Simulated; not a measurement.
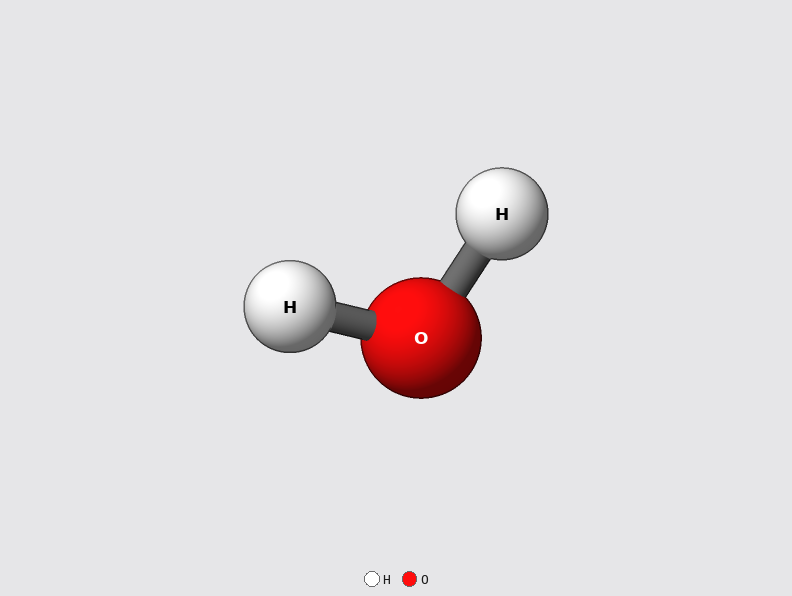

The geometry was computed by an optimisation with PBE0-D4/def2-TZVP. Method: RKS PBE0-D4/def2-TZVP.

Predict the main results.

The species is H2O.
- dipole moment: 2.07 D
- harmonic zero-point energy: 56.4 kJ/mol

Cost: the PBE0-D4/def2-TZVP vibrational analysis behind this (3 atoms in its input) took 0.9 s of wall time on 4 threads of AMD EPYC 7R13. The host was shared with other jobs. The program was a development build.
